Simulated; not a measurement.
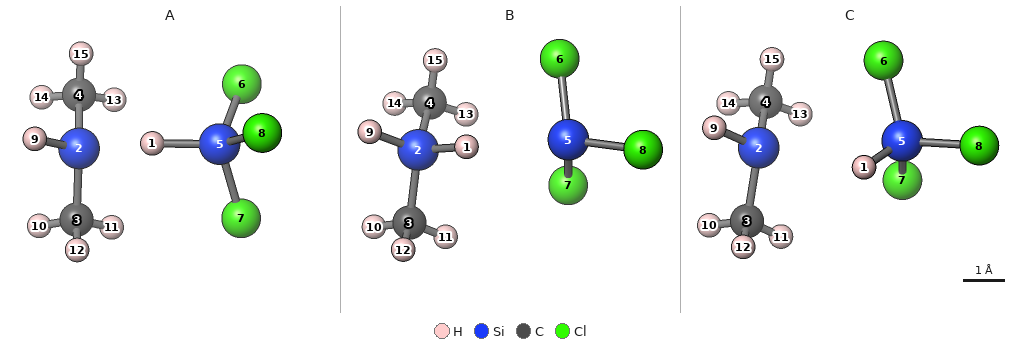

Three geometries of C2H8Cl3Si2 (multiplicity 2): a saddle point and the two minima that it joins, in shuffled order. Style: ball-and-stick. Shown at a tilt. Sticks join atoms that are closer than about 1.2 times the sum of their covalent radii (a little more with hydrogen).

Stationary points at PBE0-D4/def2-TZVP, single-point energies with CCSD(T)/CBS, PBE0-D4, SPW92 (LDA), BLYP-D4, wB97X-V, BHLYP-D4 (def2-TZVPP where no basis is named). The energies are electronic, without zero-point or thermal terms, and both ends are the minima reached downhill from the saddle, with any fragments still in contact. CCSD(T)/CBS stands for a frozen-core estimate: MP2 correlation extrapolated from def2-TZVPP and def2-QZVPP, CCSD(T) minus MP2 from the smaller set.

Identify the saddle point and describe the reaction.

Answer. Frame A is the saddle point. Counted by bonded pieces, B holds C₂H₈Si + SiCl₃ and C holds C₂H₇Si + SiHCl₃. From B over the saddle to C, a bond forms: H1–Si5 (2.49 → 1.64 → 1.47 Å). A bond breaks: H1–Si2 (1.51 → 1.93 → 3.31 Å). The saddle has one imaginary mode, 664i cm⁻¹. With CCSD(T)/CBS the barrier is 9.8 kcal/mol from B and 9.1 kcal/mol from C, and C lies 0.7 kcal/mol above B.

```csv
level,barrier from B (kcal/mol),barrier from C (kcal/mol),C less B (kcal/mol)
CCSD(T)/CBS,9.8,9.1,0.7
PBE0-D4,6.5,4.9,1.6
SPW92 (LDA),3.4,−0.2,3.7
BLYP-D4,6.1,2.3,3.7
wB97X-V,9.3,7.8,1.4
BHLYP-D4,10.0,8.6,1.3
```

Against CCSD(T)/CBS, BHLYP-D4 comes closest on the barrier from B (+0.1 kcal/mol) and SPW92 (LDA) misses most (−6.4 kcal/mol).

Limits of the set-up: the start holds two separate molecules, 2.5 Å apart at their closest, whose relative position is a soft coordinate.

Timing: 18 of the runs behind this (inputs of 15 atoms) took 3.3 s to 2.9 min of wall time each (median 5.5 s), on one NVIDIA H100 GPU, with 4 threads of AMD EPYC 7R13. Among them: BLYP-D4/def2-TZVPP (3 runs), 3.3 to 4.7 s each; PBE0-D4/def2-TZVPP (3 runs), 4.8 to 6 s each; BHLYP-D4/def2-TZVPP (3 runs), 5 to 6.5 s each; wB97X-V/def2-TZVPP (3 runs), 5.5 to 7.5 s each; PBE0-D4/def2-TZVP vibrational analysis (3 runs), 2.1 to 2.9 min each. This isn't a like-for-like benchmark. The hosts and some GPUs were shared, and the program was a development build.
